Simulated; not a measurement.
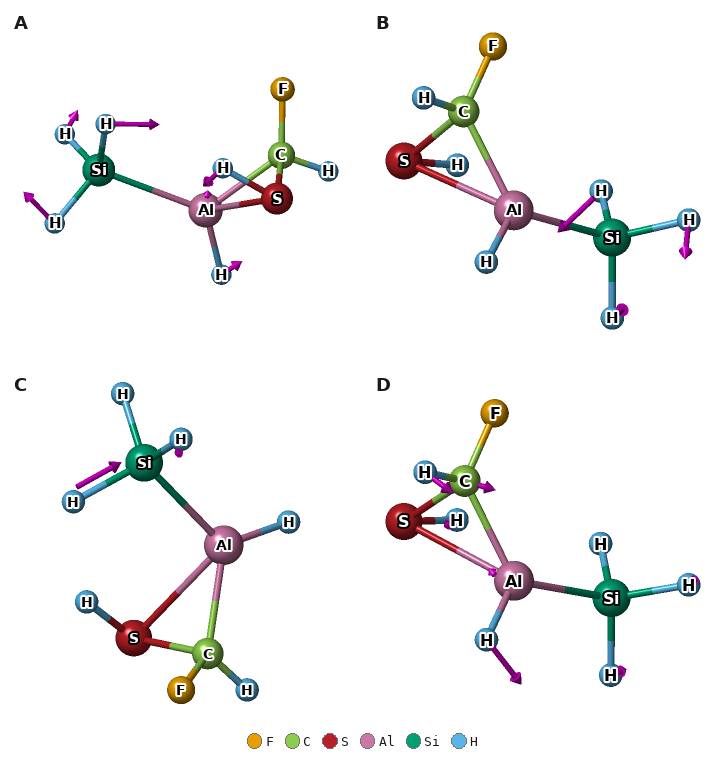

4 normal modes of one molecule or complex, as arrows. Harmonic vibrations computed with RKS PBE0-D4/def2-TZVP at a stationary point of the same level.

Match the panels to the wavenumbers 473 cm⁻¹, 670 cm⁻¹, 935 cm⁻¹, 2184 cm⁻¹.

A: 473 cm⁻¹, Al–Si–H bending
B: 935 cm⁻¹, H–Si–H bending
C: 2184 cm⁻¹, Si–H stretching
D: 670 cm⁻¹

Run time: the PBE0-D4/def2-TZVP vibrational analysis behind this (11 atoms in its input) took 2.8 min of wall time on 4 threads of Arm Neoverse V2. The host was shared with other jobs. The program was a development build.
